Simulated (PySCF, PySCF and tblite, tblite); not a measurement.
# C₅H₁₂: conformers and averaged spectra, part 2 of 4

PySCF and tblite. Atoms count from 0.

### 9 Averages: properties at PBE0/pcSseg-1

The job: settings as JSON, then the geometry in Å.

```
{"job": {"study": "conf", "smiles": "CCC(C)C", "search": {"seed": 7399, "n_embed": 90, "ff_keep": 14, "window": 4.0, "nmax": 5, "temps": [250, 273.15, 298.15, 323.15, 373.15], "t_ref": 298.15, "order": 0.002, "geom": true}, "level": {"nmr": {"xc": "PBE0", "basis": "pcSseg-1"}, "sp": {"xc": "PBE0", "basis": "def2-TZVP"}}, "kind": "conf"}, "charge": 0, "multiplicity": 1}
C      2.012362     0.235280    -0.486453
C      0.915111    -0.309631     0.414051
C     -0.493849    -0.273047    -0.184421
C     -1.481836    -0.999903     0.720964
C     -0.967575     1.148322    -0.469058
H      1.877687     1.306578    -0.701373
H      3.003536     0.118758    -0.022087
H      2.034700    -0.294866    -1.452423
H      0.907087     0.246260     1.369308
H      1.152729    -1.354421     0.679250
H     -0.456349    -0.816135    -1.148354
H     -1.556756    -0.498743     1.701007
H     -2.491498    -1.020691     0.281626
H     -1.172172    -2.040979     0.903373
H     -1.983202     1.150570    -0.894608
H     -0.311285     1.671445    -1.180660
H     -0.995685     1.743232     0.459948
```

What it wrote:

```text
conformer  sym    E(xTB)   E(DFT)   G(298.15 K)  weight  dipole/D
    1     C1      0.000    0.000    0.000   0.9064    0.098
    2     Cs      0.637    0.762    1.345   0.0936    0.154

mean shielding (ppm) by class
class atoms           250 K   273.15 K   298.15 K   323.15 K   373.15 K
  0 C  0            170.553    170.626      170.7    170.769    170.891
  1 C  1            150.375    150.398    150.421    150.443    150.481
  2 C  2            152.611    152.644    152.677    152.708    152.762
  3 C  3,4          160.774    160.801    160.829    160.854      160.9
  4 H  5,6,7         30.312     30.314     30.315     30.317     30.319
  5 H  8,9           30.225     30.222     30.218     30.215     30.209
  6 H  10            30.109     30.104     30.098     30.094     30.085
  7 H  11,12,13      30.367     30.367     30.367     30.367     30.367
```

The search (ETKDG and KDG, MMFF94s, GFN2-xTB) embedded 90 structures, kept 2 distinct ones after the force field and 2 after xTB; 2 were carried on (window 4.0 kcal/mol at the search's own energies). Energies: PBE0/def2-TZVP with D3(BJ).

Conformer by conformer (298 K):

| no. | group | mirror pair | ΔE xTB | ΔE DFT | ΔG | weight (%) | μ (D) | C0–C1–C2–C3 (°) | A, B, C (GHz) |
| --- | --- | --- | --- | --- | --- | --- | --- | --- | --- |
| 1 | C1 | yes | 0.00 | 0.00 | 0.00 | 90.6 | 0.10 | 173 | 7.32, 3.37, 2.57 |
| 2 | Cs | no | 0.64 | 0.76 | 1.34 | 9.4 | 0.15 | -63 | 6.07, 3.74, 3.03 |

Energies in kcal/mol. ΔG holds xTB vibrations and rotation, symmetry numbers and mirror pairs.

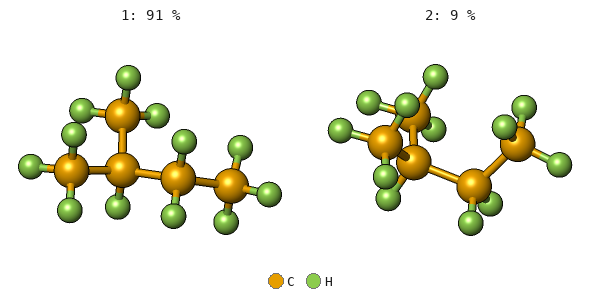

The conformers with their weights.

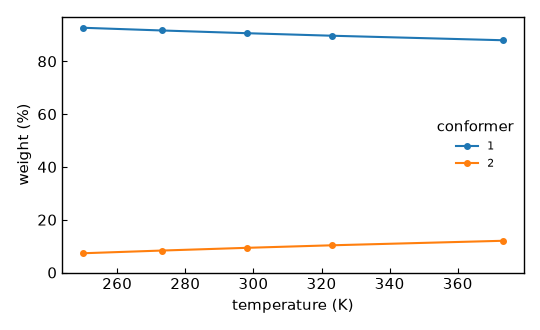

Weights against temperature.

Other ways of weighting, at the same temperature:

| scheme | 1 | 2 | mean μ (D) |
| --- | --- | --- | --- |
| DFT free energy | 91 | 9 | 0.10 |
| DFT energy, symmetry counted | 88 | 12 | 0.10 |
| DFT energy alone | 78 | 22 | 0.11 |
| xTB energy, symmetry counted | 85 | 15 | 0.11 |
| xTB free energy | 89 | 11 | 0.10 |
| lowest conformer only | 100 | 0 | 0.10 |
| equal weights | 50 | 50 | 0.13 |

Shifts against references run at the same level ($^{1}$H TMS 31.27, $^{13}$C TMS 184.4 ppm of shielding), by class of atoms, at 298 K:

| atoms | environment | no. 1 | no. 2 | average |
| --- | --- | --- | --- | --- |
| C1 | sp3 CH2 | 34.2 | 32.0 | 34.0 |
| C2 | sp3 CH | 32.0 | 28.8 | 31.7 |
| C3, C4 | methyl carbon | 23.8 | 21.2 | 23.6 |
| C0 | methyl carbon | 14.4 | 7.2 | 13.7 |
| H10 | hydrogen on an sp3 CH | 1.12 | 1.63 | 1.17 |
| H8, H9 | hydrogen on an sp3 CH2 | 1.02 | 1.35 | 1.05 |
| H5, H6, H7 | hydrogen on a methyl carbon | 0.96 | 0.82 | 0.95 |
| H11, H12, H13 and 3 more | hydrogen on a methyl carbon | 0.90 | 0.91 | 0.90 |

Effective distances for nuclear Overhauser effects, ⟨r⁻⁶⟩^(−1/6) over all pairs of two classes (Å): H10···H11 2.61; H5···H8 2.63; H8···H10 2.64; H5···H10 2.96; H8···H11 3.01; H5···H11 3.38.

### 10 Shieldings, conformer 1: PBE0/pcSseg-1 in cyclohexane

The job: settings as JSON, then the geometry in Å.

```
{"job": {"xc": "PBE0", "basis": "pcSseg-1", "solvent": "cyclohexane", "kind": "nmr", "pop": false}, "charge": 0, "multiplicity": 1}
C      2.012362     0.235280    -0.486453
C      0.915111    -0.309631     0.414051
C     -0.493849    -0.273047    -0.184421
C     -1.481836    -0.999903     0.720964
C     -0.967575     1.148322    -0.469058
H      1.877687     1.306578    -0.701373
H      3.003536     0.118758    -0.022087
H      2.034700    -0.294866    -1.452423
H      0.907087     0.246260     1.369308
H      1.152729    -1.354421     0.679250
H     -0.456349    -0.816135    -1.148354
H     -1.556756    -0.498743     1.701007
H     -2.491498    -1.020691     0.281626
H     -1.172172    -2.040979     0.903373
H     -1.983202     1.150570    -0.894608
H     -0.311285     1.671445    -1.180660
H     -0.995685     1.743232     0.459948
```

What it wrote:

```text
coarse grid: 12872 points
cycle   1  E = -197.4107034844  dE =  1.451e-01  |g| = 4.092e-01  |ddm| = 3.276e+00
cycle   2  E = -197.3995255697  dE =  1.118e-02  |g| = 4.680e-01  |ddm| = 7.669e-01
cycle   3  E = -197.4579275945  dE = -5.840e-02  |g| = 2.600e-02  |ddm| = 4.138e-01
cycle   4  E = -197.4580214680  dE = -9.387e-05  |g| = 1.627e-02  |ddm| = 3.468e-02
cycle   5  E = -197.4580825022  dE = -6.103e-05  |g| = 2.483e-03  |ddm| = 1.354e-02
cycle   6  E = -197.4580839056  dE = -1.403e-06  |g| = 2.653e-04  |ddm| = 2.158e-03
final grid: 120504 points
cycle   7  E = -197.4898526351  dE = -3.723e-05  |g| = 8.477e-03  |ddm| = 2.789e-02
cycle   8  E = -197.4898456718  dE =  6.963e-06  |g| = 9.969e-03  |ddm| = 1.557e-02
cycle   9  E = -197.4898717554  dE = -2.608e-05  |g| = 4.278e-04  |ddm| = 8.519e-03
cycle  10  E = -197.4898717912  dE = -3.582e-08  |g| = 1.726e-04  |ddm| = 4.848e-04
cycle  11  E = -197.4898717981  dE = -6.882e-09  |g| = 2.626e-05  |ddm| = 1.377e-04
cycle  12  E = -197.4898717983  dE = -1.551e-10  |g| = 3.944e-06  |ddm| = 2.863e-05
converged SCF energy = -197.4898717983

GIAO shielding tensors (ppm)
atom      isotropic    diamagn.    paramagn.     s11        s22        s33       span
  0 C      170.317     246.339     -76.021    157.691    168.004    185.257     27.566
  1 C      150.383     248.096     -97.713    138.076    142.664    170.409     32.333
  2 C      152.460     245.817     -93.357    142.857    153.424    161.100     18.243
  3 C      158.375     247.088     -88.713    138.366    150.519    186.241     47.875
  4 C      163.381     248.275     -84.894    147.654    157.524    184.964     37.309
  5 H       30.142      30.152      -0.010     25.317     29.727     35.382     10.066
  6 H       30.163      28.160       2.003     25.554     27.403     37.532     11.979
  7 H       30.576      29.745       0.831     26.479     28.374     36.876     10.398
  8 H       30.516      32.129      -1.614     26.528     30.237     34.782      8.254
  9 H       29.961      31.966      -2.004     24.580     30.152     35.152     10.572
 10 H       30.130      32.753      -2.623     27.008     28.333     35.048      8.039
 11 H       30.572      30.269       0.303     27.434     28.501     35.780      8.346
 12 H       30.190      29.606       0.585     25.905     27.752     36.914     11.009
 13 H       30.226      29.989       0.238     25.960     27.952     36.767     10.807
 14 H       30.336      30.239       0.097     26.173     27.930     36.905     10.732
 15 H       29.888      31.050      -1.162     24.730     29.243     35.689     10.959
 16 H       30.951      30.925       0.026     27.919     28.385     36.550      8.632
```

Wall time 11 s (1 thread of Intel Xeon Platinum 8488C, shared host); peak memory 0.89 GiB.

This run: HOMO -8.74 eV, LUMO 1.55 eV; dipole 0.08 D.

### 11 Single-point energy, conformer 1: PBE0/def2-TZVP in cyclohexane

The job, as its differences from that of step 10:

```diff
@@ -1,2 +1,2 @@
-{"job": {"xc": "PBE0", "basis": "pcSseg-1", "solvent": "cyclohexane", "kind": "nmr", "pop": false}, "charge": 0, "multiplicity": 1}
+{"job": {"xc": "PBE0", "basis": "def2-TZVP", "solvent": "cyclohexane", "kind": "sp"}, "charge": 0, "multiplicity": 1}
 C      2.012362     0.235280    -0.486453
```

What it wrote:

```text
coarse grid: 12872 points
cycle   1  E = -197.5457782876  dE =  1.324e-01  |g| = 4.332e-01  |ddm| = 2.616e+00
cycle   2  E = -197.5307157560  dE =  1.506e-02  |g| = 5.025e-01  |ddm| = 7.383e-01
cycle   3  E = -197.5971386471  dE = -6.642e-02  |g| = 3.118e-02  |ddm| = 4.227e-01
cycle   4  E = -197.5972644838  dE = -1.258e-04  |g| = 2.140e-02  |ddm| = 3.591e-02
cycle   5  E = -197.5973701108  dE = -1.056e-04  |g| = 2.698e-03  |ddm| = 1.415e-02
cycle   6  E = -197.5973717400  dE = -1.629e-06  |g| = 3.955e-04  |ddm| = 2.213e-03
final grid: 120504 points
cycle   7  E = -197.5850380695  dE = -8.457e-05  |g| = 8.537e-03  |ddm| = 7.267e-02
cycle   8  E = -197.5850315808  dE =  6.489e-06  |g| = 9.798e-03  |ddm| = 1.445e-02
cycle   9  E = -197.5850563022  dE = -2.472e-05  |g| = 5.563e-04  |ddm| = 7.497e-03
cycle  10  E = -197.5850563634  dE = -6.121e-08  |g| = 2.601e-04  |ddm| = 6.526e-04
cycle  11  E = -197.5850563787  dE = -1.537e-08  |g| = 4.337e-05  |ddm| = 1.840e-04
cycle  12  E = -197.5850563792  dE = -4.199e-10  |g| = 6.187e-06  |ddm| = 4.304e-05
converged SCF energy = -197.5850563792
```

It took 11 s on 1 thread of Intel Xeon Platinum 8488C, shared host; peak memory 0.88 GiB.

In short: HOMO -8.69 eV, LUMO 1.26 eV; dipole 0.11 D.

### 12 Shieldings, conformer 2: PBE0/pcSseg-1 in cyclohexane

The job: settings as JSON, then the geometry in Å.

```
{"job": {"xc": "PBE0", "basis": "pcSseg-1", "solvent": "cyclohexane", "kind": "nmr", "pop": false}, "charge": 0, "multiplicity": 1}
C      1.823117     0.239004    -0.152488
C      0.820824    -0.685349     0.524510
C     -0.659499    -0.369890     0.268039
C     -1.065198     0.997328     0.809689
C     -1.039207    -0.514219    -1.202530
H      2.855107    -0.060971     0.085541
H      1.723956     0.221703    -1.249005
H      1.704761     1.284048     0.174223
H      0.995696    -0.669909     1.614597
H      1.015336    -1.724453     0.205280
H     -1.234720    -1.128174     0.830107
H     -0.798210     1.105413     1.873010
H     -0.573060     1.814054     0.257070
H     -2.151584     1.153079     0.719230
H     -0.550477     0.252835    -1.823994
H     -2.125196    -0.402831    -1.344520
H     -0.748645    -1.499638    -1.598670
```

What it wrote:

```text
coarse grid: 12872 points
cycle   1  E = -197.4091387964  dE =  1.423e-01  |g| = 4.120e-01  |ddm| = 3.273e+00
cycle   2  E = -197.3957281832  dE =  1.341e-02  |g| = 4.802e-01  |ddm| = 7.721e-01
cycle   3  E = -197.4567576280  dE = -6.103e-02  |g| = 2.880e-02  |ddm| = 4.215e-01
cycle   4  E = -197.4568961044  dE = -1.385e-04  |g| = 1.437e-02  |ddm| = 3.600e-02
cycle   5  E = -197.4569412746  dE = -4.517e-05  |g| = 3.683e-03  |ddm| = 1.270e-02
cycle   6  E = -197.4569444407  dE = -3.166e-06  |g| = 3.168e-04  |ddm| = 3.377e-03
final grid: 120504 points
cycle   7  E = -197.4886040296  dE = -3.777e-05  |g| = 8.486e-03  |ddm| = 2.702e-02
cycle   8  E = -197.4885965428  dE =  7.487e-06  |g| = 1.010e-02  |ddm| = 1.531e-02
cycle   9  E = -197.4886230177  dE = -2.647e-05  |g| = 4.311e-04  |ddm| = 8.419e-03
cycle  10  E = -197.4886230542  dE = -3.649e-08  |g| = 1.632e-04  |ddm| = 5.095e-04
cycle  11  E = -197.4886230601  dE = -5.892e-09  |g| = 3.972e-05  |ddm| = 1.371e-04
cycle  12  E = -197.4886230604  dE = -3.712e-10  |g| = 4.320e-06  |ddm| = 4.260e-05
converged SCF energy = -197.4886230604

GIAO shielding tensors (ppm)
atom      isotropic    diamagn.    paramagn.     s11        s22        s33       span
  0 C      177.454     247.510     -70.056    172.764    174.290    185.310     12.546
  1 C      152.633     246.994     -94.361    140.346    148.335    169.217     28.870
  2 C      155.642     245.084     -89.441    150.655    155.224    161.049     10.394
  3 C      163.505     247.905     -84.400    144.505    159.251    186.758     42.253
  4 C      163.550     247.902     -84.351    144.448    159.314    186.889     42.441
  5 H       30.457      28.468       1.989     25.909     27.561     37.900     11.991
  6 H       30.434      30.457      -0.023     25.388     29.904     36.010     10.622
  7 H       30.426      30.454      -0.028     25.375     29.905     35.998     10.622
  8 H       29.907      31.298      -1.391     25.287     28.646     35.787     10.500
  9 H       29.906      31.294      -1.388     25.287     28.647     35.784     10.497
 10 H       29.625      31.868      -2.243     26.324     26.957     35.596      9.272
 11 H       30.449      30.296       0.153     26.172     27.827     37.347     11.175
 12 H       30.294      30.986      -0.692     26.476     29.613     34.794      8.318
 13 H       30.301      29.838       0.464     26.046     28.042     36.815     10.770
 14 H       30.311      30.994      -0.684     26.504     29.607     34.821      8.317
 15 H       30.309      29.844       0.465     26.057     28.038     36.832     10.775
 16 H       30.464      30.313       0.151     26.179     27.857     37.356     11.178
```

It took 11 s on 1 thread of Intel Xeon Platinum 8488C, shared host; peak memory 0.84 GiB.

This run: HOMO -8.74 eV, LUMO 1.43 eV; dipole 0.10 D.

### 13 Single-point energy, conformer 2: PBE0/def2-TZVP in cyclohexane

The job, as its differences from that of step 12:

```diff
@@ -1,2 +1,2 @@
-{"job": {"xc": "PBE0", "basis": "pcSseg-1", "solvent": "cyclohexane", "kind": "nmr", "pop": false}, "charge": 0, "multiplicity": 1}
+{"job": {"xc": "PBE0", "basis": "def2-TZVP", "solvent": "cyclohexane", "kind": "sp"}, "charge": 0, "multiplicity": 1}
 C      1.823117     0.239004    -0.152488
```

What it wrote:

```text
coarse grid: 12872 points
cycle   1  E = -197.5440642055  dE =  1.296e-01  |g| = 4.363e-01  |ddm| = 2.628e+00
cycle   2  E = -197.5261574484  dE =  1.791e-02  |g| = 5.165e-01  |ddm| = 7.436e-01
cycle   3  E = -197.5958520247  dE = -6.969e-02  |g| = 3.472e-02  |ddm| = 4.278e-01
cycle   4  E = -197.5960515126  dE = -1.995e-04  |g| = 1.934e-02  |ddm| = 3.914e-02
cycle   5  E = -197.5961348845  dE = -8.337e-05  |g| = 4.100e-03  |ddm| = 1.358e-02
cycle   6  E = -197.5961387679  dE = -3.883e-06  |g| = 4.787e-04  |ddm| = 3.131e-03
final grid: 120504 points
cycle   7  E = -197.5835609941  dE = -8.532e-05  |g| = 8.597e-03  |ddm| = 8.289e-02
cycle   8  E = -197.5835539070  dE =  7.087e-06  |g| = 1.001e-02  |ddm| = 1.490e-02
cycle   9  E = -197.5835794328  dE = -2.553e-05  |g| = 6.015e-04  |ddm| = 7.501e-03
cycle  10  E = -197.5835795102  dE = -7.741e-08  |g| = 2.330e-04  |ddm| = 7.867e-04
cycle  11  E = -197.5835795219  dE = -1.172e-08  |g| = 6.365e-05  |ddm| = 1.813e-04
cycle  12  E = -197.5835795228  dE = -9.281e-10  |g| = 8.084e-06  |ddm| = 5.532e-05
converged SCF energy = -197.5835795228
```

It took 12 s on 1 thread of Intel Xeon Platinum 8488C, shared host; peak memory 0.88 GiB.

This run: HOMO -8.69 eV, LUMO 1.14 eV; dipole 0.17 D.

### 14 The ensemble: properties at PBE0/pcSseg-1 in cyclohexane

The job, as its differences from that of step 9:

```diff
@@ -1,2 +1,2 @@
-{"job": {"study": "conf", "smiles": "CCC(C)C", "search": {"seed": 7399, "n_embed": 90, "ff_keep": 14, "window": 4.0, "nmax": 5, "temps": [250, 273.15, 298.15, 323.15, 373.15], "t_ref": 298.15, "order": 0.002, "geom": true}, "level": {"nmr": {"xc": "PBE0", "basis": "pcSseg-1"}, "sp": {"xc": "PBE0", "basis": "def2-TZVP"}}, "kind": "conf"}, "charge": 0, "multiplicity": 1}
+{"job": {"study": "conf", "smiles": "CCC(C)C", "search": {"seed": 7399, "n_embed": 90, "ff_keep": 14, "window": 4.0, "nmax": 5, "temps": [250, 273.15, 298.15, 323.15, 373.15], "t_ref": 298.15, "order": 0.002, "geom": true}, "level": {"nmr": {"xc": "PBE0", "basis": "pcSseg-1", "solvent": "cyclohexane"}, "sp": {"xc": "PBE0", "basis": "def2-TZVP", "solvent": "cyclohexane"}}, "kind": "conf"}, "charge": 0, "multiplicity": 1}
 C      2.012362     0.235280    -0.486453
```

What it wrote:

```text
conformer  sym    E(xTB)   E(DFT)   G(298.15 K)  weight  dipole/D
    1     C1      0.000    0.000    0.000   0.9067    0.106
    2     Cs      0.637    0.765    1.347   0.0933    0.168

mean shielding (ppm) by class
class atoms           250 K   273.15 K   298.15 K   323.15 K   373.15 K
  0 C  0            170.837     170.91    170.983    171.052    171.173
  1 C  1            150.547     150.57    150.593    150.614    150.653
  2 C  2            152.692    152.724    152.757    152.787    152.842
  3 C  3,4          161.071    161.098    161.125    161.151    161.196
  4 H  5,6,7         30.304     30.306     30.307     30.309     30.311
  5 H  8,9           30.214     30.211     30.207     30.204     30.199
  6 H  10            30.093     30.088     30.083     30.078     30.069
  7 H  11,12,13       30.36      30.36      30.36      30.36      30.36
```

Against the first level, at 298 K (shifts, ppm; largest changes first):

| atoms | PBE0/pcSseg-1 | PBE0/pcSseg-1 in cyclohexane | change |
| --- | --- | --- | --- |
| C2 | 31.7 | 32.1 | +0.3 |
| C1 | 34.0 | 34.2 | +0.2 |
| C0 | 13.7 | 13.8 | +0.1 |
| C3, C4 | 23.6 | 23.7 | +0.1 |
| H10 | 1.17 | 1.17 | +0.01 |
| H11, H12, H13 and 3 more | 0.90 | 0.90 | -0.00 |
| H5, H6, H7 | 0.95 | 0.95 | -0.00 |
| H8, H9 | 1.05 | 1.05 | +0.00 |

Weights: from PBE0/def2-TZVP energies 1: 91 %, 2: 9 %; from PBE0/def2-TZVP in cyclohexane energies 1: 91 %, 2: 9 % (with a dispersion term where the level has one and the same thermal terms, so they don't follow from the SCF energies alone).

### 15 Shieldings, conformer 1: PBE0/pcSseg-1 in chloroform

The job: settings as JSON, then the geometry in Å.

```
{"job": {"xc": "PBE0", "basis": "pcSseg-1", "solvent": "chloroform", "kind": "nmr", "pop": false}, "charge": 0, "multiplicity": 1}
C      2.012362     0.235280    -0.486453
C      0.915111    -0.309631     0.414051
C     -0.493849    -0.273047    -0.184421
C     -1.481836    -0.999903     0.720964
C     -0.967575     1.148322    -0.469058
H      1.877687     1.306578    -0.701373
H      3.003536     0.118758    -0.022087
H      2.034700    -0.294866    -1.452423
H      0.907087     0.246260     1.369308
H      1.152729    -1.354421     0.679250
H     -0.456349    -0.816135    -1.148354
H     -1.556756    -0.498743     1.701007
H     -2.491498    -1.020691     0.281626
H     -1.172172    -2.040979     0.903373
H     -1.983202     1.150570    -0.894608
H     -0.311285     1.671445    -1.180660
H     -0.995685     1.743232     0.459948
```

What it wrote:

```text
coarse grid: 12872 points
cycle   1  E = -197.4115464614  dE =  1.444e-01  |g| = 4.070e-01  |ddm| = 3.276e+00
cycle   2  E = -197.4016723806  dE =  9.874e-03  |g| = 4.607e-01  |ddm| = 7.520e-01
cycle   3  E = -197.4582500781  dE = -5.658e-02  |g| = 2.429e-02  |ddm| = 4.013e-01
cycle   4  E = -197.4583288623  dE = -7.878e-05  |g| = 1.561e-02  |ddm| = 3.189e-02
cycle   5  E = -197.4583850382  dE = -5.618e-05  |g| = 2.403e-03  |ddm| = 1.286e-02
cycle   6  E = -197.4583863594  dE = -1.321e-06  |g| = 2.237e-04  |ddm| = 2.001e-03
final grid: 120504 points
cycle   7  E = -197.4901516776  dE = -3.739e-05  |g| = 8.447e-03  |ddm| = 2.790e-02
cycle   8  E = -197.4901452565  dE =  6.421e-06  |g| = 9.844e-03  |ddm| = 1.539e-02
cycle   9  E = -197.4901707030  dE = -2.545e-05  |g| = 3.977e-04  |ddm| = 8.305e-03
cycle  10  E = -197.4901707330  dE = -3.002e-08  |g| = 1.703e-04  |ddm| = 4.418e-04
cycle  11  E = -197.4901707398  dE = -6.730e-09  |g| = 2.500e-05  |ddm| = 1.363e-04
cycle  12  E = -197.4901707399  dE = -1.422e-10  |g| = 3.295e-06  |ddm| = 2.608e-05
converged SCF energy = -197.4901707399

GIAO shielding tensors (ppm)
atom      isotropic    diamagn.    paramagn.     s11        s22        s33       span
  0 C      170.560     246.455     -75.895    157.917    168.232    185.532     27.615
  1 C      150.536     248.138     -97.602    138.143    142.824    170.641     32.498
  2 C      152.533     245.756     -93.223    142.960    153.406    161.235     18.275
  3 C      158.643     247.237     -88.594    138.618    150.758    186.553     47.935
  4 C      163.625     248.411     -84.786    147.905    157.722    185.249     37.345
  5 H       30.130      30.157      -0.027     25.294     29.715     35.382     10.088
  6 H       30.162      28.163       1.999     25.542     27.398     37.546     12.004
  7 H       30.569      29.754       0.815     26.461     28.366     36.881     10.420
  8 H       30.508      32.134      -1.626     26.514     30.230     34.781      8.267
  9 H       29.951      31.965      -2.013     24.561     30.142     35.150     10.589
 10 H       30.116      32.744      -2.628     26.989     28.316     35.043      8.053
 11 H       30.570      30.287       0.283     27.424     28.501     35.785      8.361
 12 H       30.184      29.614       0.570     25.888     27.745     36.919     11.030
 13 H       30.220      29.999       0.220     25.942     27.945     36.772     10.830
 14 H       30.331      30.248       0.083     26.158     27.924     36.912     10.754
 15 H       29.877      31.057      -1.180     24.709     29.231     35.691     10.982
 16 H       30.945      30.940       0.005     27.904     28.379     36.552      8.648
```

Run time: 11 s. Hardware: 1 thread of Intel Xeon Platinum 8488C, shared host; peak memory 0.84 GiB.

Key values: HOMO -8.71 eV, LUMO 1.59 eV; dipole 0.09 D.

[end of part 2 of 4]
